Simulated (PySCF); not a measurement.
**NMR shielding calculation of C₇H₈**

C₇H₈, computed with GIAO wB97X-D/pcSseg-1 NMR shielding, non-relativistic, gas phase (PySCF 2.14.0).

The geometry comes from this level: GFN2-xTB. Figures and captions count atoms from 1; the log counts them from 0 in places.

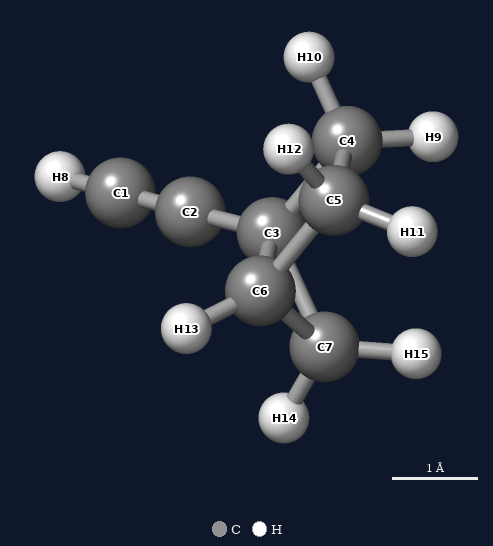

*The structure (ball-and-stick view, seen at an oblique angle; atoms are numbered from 1 in the order of the input).*

Bond lengths as drawn: C–C 1.20 to 1.54 Å and C–H 1.05 to 1.09 Å.

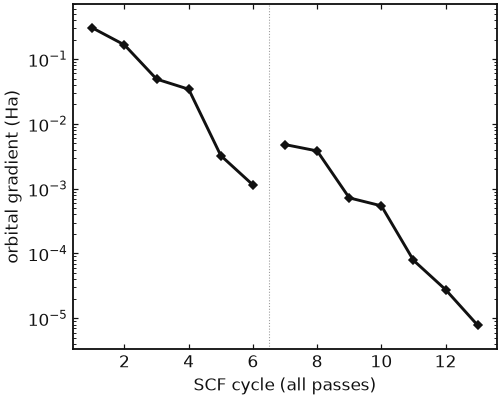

*Convergence of the self-consistent field: orbital gradient against the SCF cycle. The dotted line marks the change from a coarse to the final integration grid.*

The first 6 cycles use a coarse grid, the final grid takes over at cycle 7, and the field converges after 13 cycles in all.

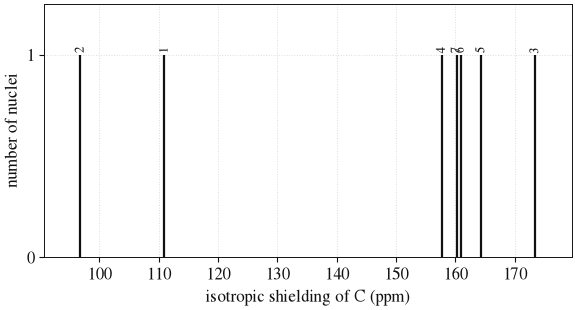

*Isotropic shieldings of the carbon nuclei in this fixed geometry, labelled by atom number; shielding grows to the right, so chemical shift grows to the left.*

The least shielded is C2 (96.8 ppm), the most shielded C3 (173.4 ppm).

The input that produced these results follows, with the program's output.

Input
```
{"job": {"kind": "nmr", "xc": "wB97X-D", "basis": "pcSseg-1", "pop": false}, "charge": 0, "multiplicity": 1}
C      2.610722    -1.345126    -0.701112
C      1.552806    -0.891992    -0.362785
C      0.314997    -0.334719     0.034819
C      0.162260     0.841725     1.003010
C     -0.999253     1.379890     0.142699
C     -0.838589     0.197963    -0.802315
C     -0.991831    -1.077733    -0.040311
H      3.533787    -1.748759    -0.990984
H     -0.088113     0.560219     2.025792
H      1.030225     1.497221     1.014426
H     -1.967239     1.443461     0.640771
H     -0.776043     2.337123    -0.323203
H     -0.933744     0.248419    -1.874589
H     -0.984775    -1.989291    -0.620209
H     -1.629623    -1.110412     0.832078
```

The first line tells a small driver script what to run in PySCF; the rest is the geometry in Å.

Run as:
```bash
OMP_NUM_THREADS=1 python <driver script> task.json out
```

The program's output
```
coarse grid: 12568 points
cycle   1  E = -271.2210339031  dE =  1.571e+00  |g| = 3.032e-01  |ddm| = 3.771e+00
cycle   2  E = -271.2426534943  dE = -2.162e-02  |g| = 1.655e-01  |ddm| = 5.930e-01
cycle   3  E = -271.2486446165  dE = -5.991e-03  |g| = 4.914e-02  |ddm| = 1.727e-01
cycle   4  E = -271.2489880166  dE = -3.434e-04  |g| = 3.428e-02  |ddm| = 8.624e-02
cycle   5  E = -271.2492729814  dE = -2.850e-04  |g| = 3.241e-03  |ddm| = 3.162e-02
cycle   6  E = -271.2492755438  dE = -2.562e-06  |g| = 1.143e-03  |ddm| = 6.090e-03
final grid: 121432 points
cycle   7  E = -271.2988985989  dE = -2.094e-04  |g| = 4.795e-03  |ddm| = 9.926e-02
cycle   8  E = -271.2989019839  dE = -3.385e-06  |g| = 3.826e-03  |ddm| = 1.612e-02
cycle   9  E = -271.2989053484  dE = -3.365e-06  |g| = 7.219e-04  |ddm| = 4.536e-03
cycle  10  E = -271.2989054468  dE = -9.837e-08  |g| = 5.435e-04  |ddm| = 1.564e-03
cycle  11  E = -271.2989055173  dE = -7.050e-08  |g| = 7.841e-05  |ddm| = 5.385e-04
cycle  12  E = -271.2989055193  dE = -2.024e-09  |g| = 2.764e-05  |ddm| = 1.675e-04
cycle  13  E = -271.2989055196  dE = -2.995e-10  |g| = 7.786e-06  |ddm| = 5.798e-05
converged SCF energy = -271.2989055196

GIAO shielding tensors (ppm)
atom      isotropic    diamagn.    paramagn.     s11        s22        s33       span
  0 C      110.975     260.397    -149.421     38.507     45.958    248.461    209.954
  1 C       96.831     246.830    -149.999     -9.618     -0.490    300.601    310.218
  2 C      173.449     257.350     -83.901    147.020    151.969    221.358     74.338
  3 C      157.706     244.231     -86.525    141.565    154.707    176.847     35.282
  4 C      164.363     248.717     -84.354    153.566    164.317    175.205     21.639
  5 C      160.884     252.427     -91.543    129.593    153.683    199.376     69.783
  6 C      160.205     249.198     -88.993    136.127    149.044    195.443     59.316
  7 H       30.240      34.396      -4.156     24.814     25.225     40.681     15.867
  8 H       30.167      28.541       1.626     26.537     26.934     37.030     10.493
  9 H       29.701      29.684       0.017     26.357     27.457     35.288      8.930
 10 H       30.615      28.992       1.624     26.374     27.328     38.144     11.769
 11 H       29.782      29.716       0.065     26.053     26.957     36.336     10.283
 12 H       29.944      31.914      -1.970     24.812     26.886     38.136     13.324
 13 H       30.766      30.799      -0.034     25.535     27.789     38.973     13.438
 14 H       31.120      30.102       1.018     25.588     28.849     38.923     13.335
```

Summary

| quantity | value |
| --- | --- |
| outcome | converged |
| total energy | −271.298906 hartree |
| HOMO | −8.72 eV |
| LUMO | 2.71 eV |
| dipole moment | 0.87 D |
| isotropic shielding, C | 96.8 to 173.4 ppm |
| isotropic shielding, H | 29.7 to 31.1 ppm |
| hardware | 1 CPU thread, shared host |
| wall time | 33 s |
| peak memory | 0.78 GiB |

Settings chosen away from the usual ones: wB97X-D/pcSseg-1.

Hardware used: one thread of Arm Neoverse N1. The machine was shared with other jobs.
